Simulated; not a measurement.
Molecular dynamics, with input and output: ZrH$_{3}$BrO$_{2}$F$_{2}$ (part 1 of 3)

System: ZrH$_{3}$BrO$_{2}$F$_{2}$.
Method: RKS PBE/def2-SVP.

It belongs to a series of runs on one base structure; here: dynamics from the highest image of the converged band.

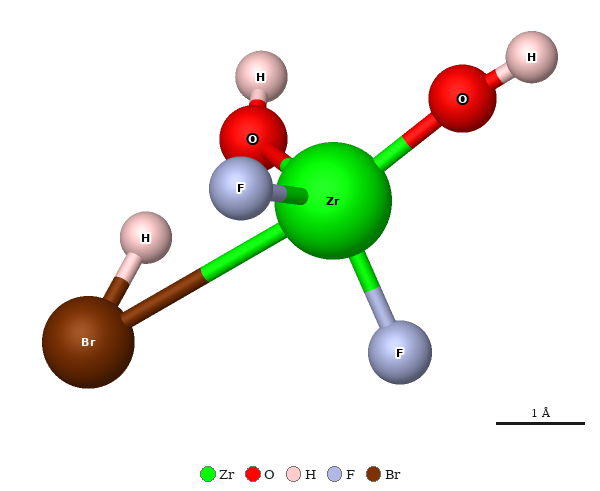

Fig. 1: The starting structure (ball-and-stick view, seen at a tilt). Sticks mark near contacts.

The input
```yaml
crystal:
  periodic: [false, false, false]
  atoms:
    - { symbol: Zr, position_ang: [-0.10063, -0.128028, -0.02178] }
    - { symbol: O, position_ang: [-0.190153, -0.260884, 1.971506] }
    - { symbol: H, position_ang: [-0.627845, 0.168985, 2.724919] }
    - { symbol: F, position_ang: [1.628983, 0.382822, -0.678443] }
    - { symbol: O, position_ang: [-1.260063, 1.3263, -0.462563] }
    - { symbol: H, position_ang: [-1.808887, 2.014917, -0.862714] }
    - { symbol: F, position_ang: [-0.838283, -1.656819, -0.917771] }
    - { symbol: Br, position_ang: [1.763128, -2.558818, 1.525297] }
    - { symbol: H, position_ang: [0.863549, -1.549778, 2.147547] }
basis:
  gaussian: { orbitals: def2-SVP }
hamiltonian:
  xc: pbe
md:
  timestep: 0.5
  n_steps: 200
  ensemble: nve
  temperature: 300.0
  initial_velocities: maxwell_boltzmann
  seed: 2791
```

Launched with:
```bash
dft run input.yaml --threads 4 --pin off --max-ram 5120MiB --backend cpu --events-out ev --progress --plain --runs-dir out
```

What the program printed
```
Engine: dft, aarch64-unknown-linux-gnu
Functional definition: PBE
  parameter kappa = 0.804
  parameter beta = 0.06672455060314922
  exchange = pbe_x(kappa = kappa, mu = beta*pi^2/3)
  correlation = pbe_c(beta = beta)
1379 factors; their error is unknown
mean field evaluation 1: about -80861.7697 eV, gradient 9.4e1 eV
mean field evaluation 2: about -80693.2285 eV, gradient 2.9e2 eV
mean field evaluation 4: about -80875.1907 eV, gradient 2.8e1 eV
mean field evaluation 8: about -80876.6224 eV, gradient 4.0e-1 eV
mean field evaluation 16: about -80876.5394 eV, gradient 1.3e-3 eV
mean field -80876.53939232 eV, -2972.1580025804 hartree, gradient 2.2e-5 eV, S^2 0.000000; 0 other end points of the search recorded, 0 dependent functions left out
the calculation of the forces begins
reference -80876.53947395 eV, -2972.1580055802 hartree; 42, 42 occupied and 92, 92 virtual orbitals, 1379 factors
md step     0: t =     0.00 fs  T =   300.0 K  F+E_penalty+E_count = -80876.53939232 eV  E_kin = 0.271446 eV  conserved = -80876.26794632 eV  (31 SCF iters)
these checks for a lower state are left out or cut short: starts, cluster_reference, orbital_swaps, neighbouring_geometries, increment
1379 factors; their error is unknown
mean field -80876.53703784 eV, -2972.1579160547 hartree, gradient 1.5e-5 eV, S^2 0.000000; 0 other end points of the search recorded, 0 dependent functions left out
the calculation of the forces begins
reference -80876.53711945 eV, -2972.1579190540 hartree; 42, 42 occupied and 92, 92 virtual orbitals, 1379 factors
md step     1: t =     0.50 fs  T =   297.5 K  F+E_penalty+E_count = -80876.53703784 eV  E_kin = 0.269164 eV  conserved = -80876.26787346 eV  (30 SCF iters)
[... from here on the SCF iterations and repeated set-up lines of each step are left out, up to the last step ...]
md step     2: t =     1.00 fs  T =   291.0 K  F+E_penalty+E_count = -80876.53104047 eV  E_kin = 0.263339 eV  conserved = -80876.26770176 eV  (30 SCF iters)
md step     3: t =     1.50 fs  T =   283.4 K  F+E_penalty+E_count = -80876.52399354 eV  E_kin = 0.256471 eV  conserved = -80876.26752253 eV  (30 SCF iters)
md step     4: t =     2.00 fs  T =   277.6 K  F+E_penalty+E_count = -80876.51859847 eV  E_kin = 0.251156 eV  conserved = -80876.26744232 eV  (30 SCF iters)
md step     5: t =     2.50 fs  T =   274.7 K  F+E_penalty+E_count = -80876.51606544 eV  E_kin = 0.248555 eV  conserved = -80876.26751022 eV  (30 SCF iters)
md step     6: t =     3.00 fs  T =   273.8 K  F+E_penalty+E_count = -80876.51538350 eV  E_kin = 0.247703 eV  conserved = -80876.26768067 eV  (30 SCF iters)
md step     7: t =     3.50 fs  T =   272.0 K  F+E_penalty+E_count = -80876.51399503 eV  E_kin = 0.246147 eV  conserved = -80876.26784798 eV  (30 SCF iters)
md step     8: t =     4.00 fs  T =   266.9 K  F+E_penalty+E_count = -80876.50938091 eV  E_kin = 0.241462 eV  conserved = -80876.26791881 eV  (30 SCF iters)
md step     9: t =     4.50 fs  T =   257.1 K  F+E_penalty+E_count = -80876.50048483 eV  E_kin = 0.232621 eV  conserved = -80876.26786366 eV  (30 SCF iters)
md step    10: t =     5.00 fs  T =   243.7 K  F+E_penalty+E_count = -80876.48818904 eV  E_kin = 0.220470 eV  conserved = -80876.26771879 eV  (29 SCF iters)
md step    11: t =     5.50 fs  T =   229.0 K  F+E_penalty+E_count = -80876.47477767 eV  E_kin = 0.207223 eV  conserved = -80876.26755472 eV  (29 SCF iters)
md step    12: t =     6.00 fs  T =   216.0 K  F+E_penalty+E_count = -80876.46284428 eV  E_kin = 0.195404 eV  conserved = -80876.26744047 eV  (30 SCF iters)
md step    13: t =     6.50 fs  T =   206.4 K  F+E_penalty+E_count = -80876.45419994 eV  E_kin = 0.186781 eV  conserved = -80876.26741932 eV  (30 SCF iters)
md step    14: t =     7.00 fs  T =   200.8 K  F+E_penalty+E_count = -80876.44917995 eV  E_kin = 0.181682 eV  conserved = -80876.26749771 eV  (29 SCF iters)
md step    15: t =     7.50 fs  T =   197.7 K  F+E_penalty+E_count = -80876.44654197 eV  E_kin = 0.178898 eV  conserved = -80876.26764371 eV  (30 SCF iters)
md step    16: t =     8.00 fs  T =   194.7 K  F+E_penalty+E_count = -80876.44398326 eV  E_kin = 0.176189 eV  conserved = -80876.26779426 eV  (30 SCF iters)
md step    17: t =     8.50 fs  T =   189.3 K  F+E_penalty+E_count = -80876.43914599 eV  E_kin = 0.171271 eV  conserved = -80876.26787481 eV  (30 SCF iters)
md step    18: t =     9.00 fs  T =   180.1 K  F+E_penalty+E_count = -80876.43078065 eV  E_kin = 0.162948 eV  conserved = -80876.26783299 eV  (29 SCF iters)
md step    19: t =     9.50 fs  T =   167.8 K  F+E_penalty+E_count = -80876.41953616 eV  E_kin = 0.151861 eV  conserved = -80876.26767530 eV  (30 SCF iters)
md step    20: t =    10.00 fs  T =   155.1 K  F+E_penalty+E_count = -80876.40783117 eV  E_kin = 0.140352 eV  conserved = -80876.26747902 eV  (31 SCF iters)
md step    21: t =    10.50 fs  T =   145.1 K  F+E_penalty+E_count = -80876.39865599 eV  E_kin = 0.131300 eV  conserved = -80876.26735599 eV  (30 SCF iters)
md step    22: t =    11.00 fs  T =   139.8 K  F+E_penalty+E_count = -80876.39388139 eV  E_kin = 0.126503 eV  conserved = -80876.26737877 eV  (29 SCF iters)
md step    23: t =    11.50 fs  T =   138.9 K  F+E_penalty+E_count = -80876.39316695 eV  E_kin = 0.125638 eV  conserved = -80876.26752850 eV  (29 SCF iters)
md step    24: t =    12.00 fs  T =   139.8 K  F+E_penalty+E_count = -80876.39424126 eV  E_kin = 0.126532 eV  conserved = -80876.26770936 eV  (29 SCF iters)
md step    25: t =    12.50 fs  T =   139.8 K  F+E_penalty+E_count = -80876.39433537 eV  E_kin = 0.126517 eV  conserved = -80876.26781791 eV  (29 SCF iters)
md step    26: t =    13.00 fs  T =   137.0 K  F+E_penalty+E_count = -80876.39176022 eV  E_kin = 0.123956 eV  conserved = -80876.26780457 eV  (29 SCF iters)
md step    27: t =    13.50 fs  T =   131.5 K  F+E_penalty+E_count = -80876.38669362 eV  E_kin = 0.119005 eV  conserved = -80876.26768881 eV  (30 SCF iters)
md step    28: t =    14.00 fs  T =   125.3 K  F+E_penalty+E_count = -80876.38091326 eV  E_kin = 0.113379 eV  conserved = -80876.26753415 eV  (29 SCF iters)
md step    29: t =    14.50 fs  T =   120.9 K  F+E_penalty+E_count = -80876.37682471 eV  E_kin = 0.109413 eV  conserved = -80876.26741203 eV  (30 SCF iters)
md step    30: t =    15.00 fs  T =   120.4 K  F+E_penalty+E_count = -80876.37634006 eV  E_kin = 0.108966 eV  conserved = -80876.26737390 eV  (30 SCF iters)
md step    31: t =    15.50 fs  T =   124.5 K  F+E_penalty+E_count = -80876.38005700 eV  E_kin = 0.112620 eV  conserved = -80876.26743676 eV  (29 SCF iters)
md step    32: t =    16.00 fs  T =   132.0 K  F+E_penalty+E_count = -80876.38698723 eV  E_kin = 0.119408 eV  conserved = -80876.26757888 eV  (29 SCF iters)
md step    33: t =    16.50 fs  T =   140.5 K  F+E_penalty+E_count = -80876.39490830 eV  E_kin = 0.127164 eV  conserved = -80876.26774439 eV  (30 SCF iters)
md step    34: t =    17.00 fs  T =   147.4 K  F+E_penalty+E_count = -80876.40125599 eV  E_kin = 0.133396 eV  conserved = -80876.26785963 eV  (29 SCF iters)
md step    35: t =    17.50 fs  T =   150.8 K  F+E_penalty+E_count = -80876.40428039 eV  E_kin = 0.136418 eV  conserved = -80876.26786284 eV  (29 SCF iters)
md step    36: t =    18.00 fs  T =   150.6 K  F+E_penalty+E_count = -80876.40397908 eV  E_kin = 0.136236 eV  conserved = -80876.26774299 eV  (30 SCF iters)
md step    37: t =    18.50 fs  T =   148.8 K  F+E_penalty+E_count = -80876.40223304 eV  E_kin = 0.134673 eV  conserved = -80876.26755991 eV  (30 SCF iters)
md step    38: t =    19.00 fs  T =   148.6 K  F+E_penalty+E_count = -80876.40186392 eV  E_kin = 0.134443 eV  conserved = -80876.26742044 eV  (30 SCF iters)
md step    39: t =    19.50 fs  T =   152.1 K  F+E_penalty+E_count = -80876.40500484 eV  E_kin = 0.137593 eV  conserved = -80876.26741153 eV  (29 SCF iters)
md step    40: t =    20.00 fs  T =   159.4 K  F+E_penalty+E_count = -80876.41179033 eV  E_kin = 0.144252 eV  conserved = -80876.26753860 eV  (30 SCF iters)
md step    41: t =    20.50 fs  T =   168.6 K  F+E_penalty+E_count = -80876.42027043 eV  E_kin = 0.152547 eV  conserved = -80876.26772355 eV  (29 SCF iters)
md step    42: t =    21.00 fs  T =   176.5 K  F+E_penalty+E_count = -80876.42758267 eV  E_kin = 0.159720 eV  conserved = -80876.26786229 eV  (31 SCF iters)
md step    43: t =    21.50 fs  T =   180.9 K  F+E_penalty+E_count = -80876.43153910 eV  E_kin = 0.163649 eV  conserved = -80876.26788981 eV  (29 SCF iters)
md step    44: t =    22.00 fs  T =   181.1 K  F+E_penalty+E_count = -80876.43164948 eV  E_kin = 0.163843 eV  conserved = -80876.26780684 eV  (29 SCF iters)
md step    45: t =    22.50 fs  T =   178.5 K  F+E_penalty+E_count = -80876.42914718 eV  E_kin = 0.161482 eV  conserved = -80876.26766468 eV  (29 SCF iters)
md step    46: t =    23.00 fs  T =   175.4 K  F+E_penalty+E_count = -80876.42621596 eV  E_kin = 0.158684 eV  conserved = -80876.26753196 eV  (30 SCF iters)
md step    47: t =    23.50 fs  T =   174.0 K  F+E_penalty+E_count = -80876.42491744 eV  E_kin = 0.157452 eV  conserved = -80876.26746557 eV  (31 SCF iters)
md step    48: t =    24.00 fs  T =   175.5 K  F+E_penalty+E_count = -80876.42628659 eV  E_kin = 0.158794 eV  conserved = -80876.26749274 eV  (30 SCF iters)
md step    49: t =    24.50 fs  T =   179.4 K  F+E_penalty+E_count = -80876.42989434 eV  E_kin = 0.162290 eV  conserved = -80876.26760427 eV  (29 SCF iters)
md step    50: t =    25.00 fs  T =   183.7 K  F+E_penalty+E_count = -80876.43400129 eV  E_kin = 0.166246 eV  conserved = -80876.26775505 eV  (29 SCF iters)
md step    51: t =    25.50 fs  T =   186.1 K  F+E_penalty+E_count = -80876.43627678 eV  E_kin = 0.168400 eV  conserved = -80876.26787684 eV  (30 SCF iters)
md step    52: t =    26.00 fs  T =   184.5 K  F+E_penalty+E_count = -80876.43487069 eV  E_kin = 0.166966 eV  conserved = -80876.26790443 eV  (30 SCF iters)
md step    53: t =    26.50 fs  T =   178.6 K  F+E_penalty+E_count = -80876.42941235 eV  E_kin = 0.161601 eV  conserved = -80876.26781163 eV  (29 SCF iters)
md step    54: t =    27.00 fs  T =   169.9 K  F+E_penalty+E_count = -80876.42137997 eV  E_kin = 0.153742 eV  conserved = -80876.26763829 eV  (30 SCF iters)
md step    55: t =    27.50 fs  T =   161.3 K  F+E_penalty+E_count = -80876.41345962 eV  E_kin = 0.145981 eV  conserved = -80876.26747901 eV  (29 SCF iters)
md step    56: t =    28.00 fs  T =   155.5 K  F+E_penalty+E_count = -80876.40809536 eV  E_kin = 0.140668 eV  conserved = -80876.26742703 eV  (29 SCF iters)
md step    57: t =    28.50 fs  T =   153.1 K  F+E_penalty+E_count = -80876.40608132 eV  E_kin = 0.138571 eV  conserved = -80876.26751016 eV  (30 SCF iters)
md step    58: t =    29.00 fs  T =   153.0 K  F+E_penalty+E_count = -80876.40614139 eV  E_kin = 0.138469 eV  conserved = -80876.26767283 eV  (30 SCF iters)
md step    59: t =    29.50 fs  T =   152.5 K  F+E_penalty+E_count = -80876.40576143 eV  E_kin = 0.137943 eV  conserved = -80876.26781872 eV  (29 SCF iters)
md step    60: t =    30.00 fs  T =   149.0 K  F+E_penalty+E_count = -80876.40265694 eV  E_kin = 0.134784 eV  conserved = -80876.26787267 eV  (30 SCF iters)
md step    61: t =    30.50 fs  T =   141.6 K  F+E_penalty+E_count = -80876.39594322 eV  E_kin = 0.128126 eV  conserved = -80876.26781684 eV  (30 SCF iters)
md step    62: t =    31.00 fs  T =   131.2 K  F+E_penalty+E_count = -80876.38644261 eV  E_kin = 0.118756 eV  conserved = -80876.26768661 eV  (29 SCF iters)
md step    63: t =    31.50 fs  T =   120.0 K  F+E_penalty+E_count = -80876.37615699 eV  E_kin = 0.108613 eV  conserved = -80876.26754433 eV  (32 SCF iters)
md step    64: t =    32.00 fs  T =   110.4 K  F+E_penalty+E_count = -80876.36730156 eV  E_kin = 0.099852 eV  conserved = -80876.26744978 eV  (29 SCF iters)
md step    65: t =    32.50 fs  T =   103.8 K  F+E_penalty+E_count = -80876.36135910 eV  E_kin = 0.093919 eV  conserved = -80876.26743967 eV  (29 SCF iters)
md step    66: t =    33.00 fs  T =   100.5 K  F+E_penalty+E_count = -80876.35849300 eV  E_kin = 0.090976 eV  conserved = -80876.26751697 eV  (30 SCF iters)
md step    67: t =    33.50 fs  T =    99.3 K  F+E_penalty+E_count = -80876.35750147 eV  E_kin = 0.089852 eV  conserved = -80876.26764898 eV  (30 SCF iters)
md step    68: t =    34.00 fs  T =    97.9 K  F+E_penalty+E_count = -80876.35634247 eV  E_kin = 0.088567 eV  conserved = -80876.26777535 eV  (30 SCF iters)
md step    69: t =    34.50 fs  T =    94.2 K  F+E_penalty+E_count = -80876.35308589 eV  E_kin = 0.085256 eV  conserved = -80876.26782980 eV  (30 SCF iters)
md step    70: t =    35.00 fs  T =    87.5 K  F+E_penalty+E_count = -80876.34693504 eV  E_kin = 0.079161 eV  conserved = -80876.26777392 eV  (30 SCF iters)
md step    71: t =    35.50 fs  T =    78.7 K  F+E_penalty+E_count = -80876.33879264 eV  E_kin = 0.071165 eV  conserved = -80876.26762764 eV  (30 SCF iters)
md step    72: t =    36.00 fs  T =    70.1 K  F+E_penalty+E_count = -80876.33092689 eV  E_kin = 0.063457 eV  conserved = -80876.26746940 eV  (30 SCF iters)
md step    73: t =    36.50 fs  T =    64.5 K  F+E_penalty+E_count = -80876.32576622 eV  E_kin = 0.058375 eV  conserved = -80876.26739162 eV  (30 SCF iters)
md step    74: t =    37.00 fs  T =    63.1 K  F+E_penalty+E_count = -80876.32449790 eV  E_kin = 0.057059 eV  conserved = -80876.26743925 eV  (29 SCF iters)
md step    75: t =    37.50 fs  T =    65.0 K  F+E_penalty+E_count = -80876.32639072 eV  E_kin = 0.058811 eV  conserved = -80876.26757953 eV  (30 SCF iters)
md step    76: t =    38.00 fs  T =    68.0 K  F+E_penalty+E_count = -80876.32928306 eV  E_kin = 0.061554 eV  conserved = -80876.26772883 eV  (30 SCF iters)
md step    77: t =    38.50 fs  T =    69.7 K  F+E_penalty+E_count = -80876.33085007 eV  E_kin = 0.063041 eV  conserved = -80876.26780877 eV  (29 SCF iters)
md step    78: t =    39.00 fs  T =    68.6 K  F+E_penalty+E_count = -80876.32981832 eV  E_kin = 0.062032 eV  conserved = -80876.26778651 eV  (30 SCF iters)
md step    79: t =    39.50 fs  T =    65.0 K  F+E_penalty+E_count = -80876.32649571 eV  E_kin = 0.058814 eV  conserved = -80876.26768176 eV  (31 SCF iters)
md step    80: t =    40.00 fs  T =    60.7 K  F+E_penalty+E_count = -80876.32248935 eV  E_kin = 0.054942 eV  conserved = -80876.26754736 eV  (31 SCF iters)
md step    81: t =    40.50 fs  T =    58.0 K  F+E_penalty+E_count = -80876.31988824 eV  E_kin = 0.052445 eV  conserved = -80876.26744282 eV  (30 SCF iters)
md step    82: t =    41.00 fs  T =    58.5 K  F+E_penalty+E_count = -80876.32032580 eV  E_kin = 0.052914 eV  conserved = -80876.26741187 eV  (30 SCF iters)
md step    83: t =    41.50 fs  T =    62.8 K  F+E_penalty+E_count = -80876.32428511 eV  E_kin = 0.056817 eV  conserved = -80876.26746848 eV  (30 SCF iters)
md step    84: t =    42.00 fs  T =    69.9 K  F+E_penalty+E_count = -80876.33088100 eV  E_kin = 0.063290 eV  conserved = -80876.26759110 eV  (29 SCF iters)
md step    85: t =    42.50 fs  T =    77.9 K  F+E_penalty+E_count = -80876.33820837 eV  E_kin = 0.070481 eV  conserved = -80876.26772715 eV  (31 SCF iters)
md step    86: t =    43.00 fs  T =    84.4 K  F+E_penalty+E_count = -80876.34417463 eV  E_kin = 0.076364 eV  conserved = -80876.26781086 eV  (30 SCF iters)
md step    87: t =    43.50 fs  T =    88.1 K  F+E_penalty+E_count = -80876.34751987 eV  E_kin = 0.079725 eV  conserved = -80876.26779461 eV  (30 SCF iters)
md step    88: t =    44.00 fs  T =    89.4 K  F+E_penalty+E_count = -80876.34853233 eV  E_kin = 0.080851 eV  conserved = -80876.26768151 eV  (29 SCF iters)
md step    89: t =    44.50 fs  T =    90.0 K  F+E_penalty+E_count = -80876.34897308 eV  E_kin = 0.081438 eV  conserved = -80876.26753466 eV  (30 SCF iters)
md step    90: t =    45.00 fs  T =    92.5 K  F+E_penalty+E_count = -80876.35110092 eV  E_kin = 0.083658 eV  conserved = -80876.26744329 eV  (30 SCF iters)
```

Timing: the PBE/def2-SVP dynamics run behind this (9 atoms in its input) took 6.5 min of wall time on 4 threads of Arm Neoverse V1, with a peak memory of 0.2 GiB. The host was shared, and the program was a development build.
